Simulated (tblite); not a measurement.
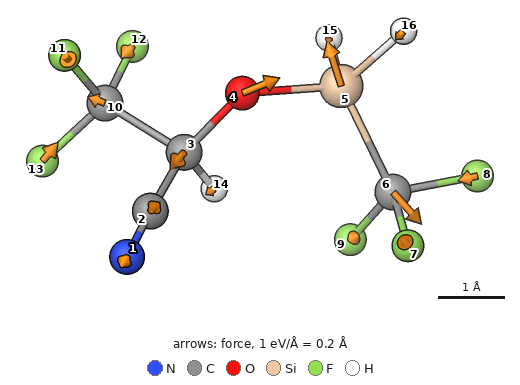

Starting geometry of C4H3F6NOSi with the computed forces as orange arrows. The picture is a ball-and-stick view, seen at a tilt.

These are results of tblite, GFN2-xTB geometry optimisation, gas phase, not measurements. 

Is this structure relaxed? If not, where do the atoms go?

Answer. It isn't relaxed: the largest force vector, on Si5, is 3.74 eV/Å. The final displacements have little in common with the starting forces (cosine between the two patterns 0.13). After 156 geometry steps the energy has fallen by 90.6 kJ/mol. The largest move after the best rigid fit is that of F8, 1.36 Å. By element the largest moves are F 1.36 Å, N 1.19 Å, H 0.99 Å, O 0.66 Å, C 0.64 Å, Si 0.33 Å. Some distances before and after: Si5–C6 1.843 → 1.962 Å, C10–F11 1.393 → 1.333 Å, O4–Si5 1.681 → 1.624 Å, C6–F8 1.398 → 1.342 Å. Bond angles that change, for instance: H15–Si5–H16 105.3° → 121.3°, C3–O4–Si5 119.2° → 134.5°, O4–Si5–H16 111.6° → 98.2°. Among other motions, groups turn about C3–O4 by about 65°.

Run time: the GFN2-xTB geometry optimisation behind this (16 atoms in its input) needed 2.6 s of wall time on 2 threads of AMD EPYC 7R43, with a peak memory of 0.18 GiB. The host was shared with other jobs, which can slow a run.
